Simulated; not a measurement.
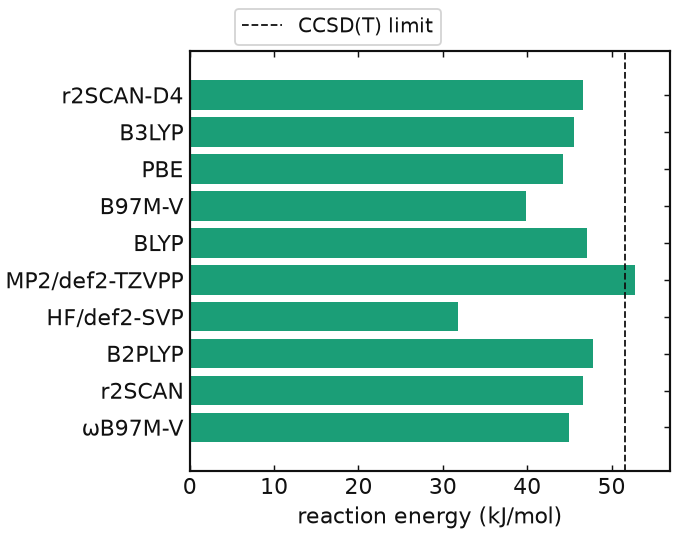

Electronic reaction energy of C₂H₈SSn (C[S][SnH2][CH3]) + CH₅AlS ([CH3][AlH][SH]) → C₂H₇AlS (C[CH2][AlH][SH]) + CH₆SSn (C[S][SnH3]) (SMILES in brackets) at several levels (functionals in def2-TZVPP unless a basis is named), isolated molecules at PBE0-D4 triple-zeta geometries, minima by their frequencies, no zero-point or thermal terms. The line is frozen-core CCSD(T) at the basis limit (MP2 extrapolated from triple and quadruple zeta, plus CCSD(T) less MP2 in a smaller set). B2PLYP holds a correlation term that converges slowly with the basis, so part of the distance to the limit is basis error. No dispersion term is added to B3LYP, PBE, BLYP, B2PLYP and r2SCAN. The distance of MP2/def2-TZVPP and HF/def2-SVP to the limit includes basis error. Core potentials past Kr. The limit lies 4.1 kJ/mol from CCSD(T)/def2-TZVPP, so the line itself is uncertain by a part of that.

**What do zero-point energy and temperature add?**

Zero-point change −0.5 kJ/mol; at 298.15 K and 1 bar the CCSD(T) limit plus thermal terms gives an enthalpy of reaction of 48.9 and a free energy of 54.7 kJ/mol (harmonic PBE0-D4 modes, ideal gas).

**What range do the values span, the line included?**

From 31.8 kJ/mol (HF/def2-SVP) to 52.7 kJ/mol (MP2/def2-TZVPP).

Note: outer-core shells are correlated without core-valence functions, which makes the correlated values less sure; spin-orbit coupling is left out, and with Sn it can shift these values; one conformer of each flexible molecule.
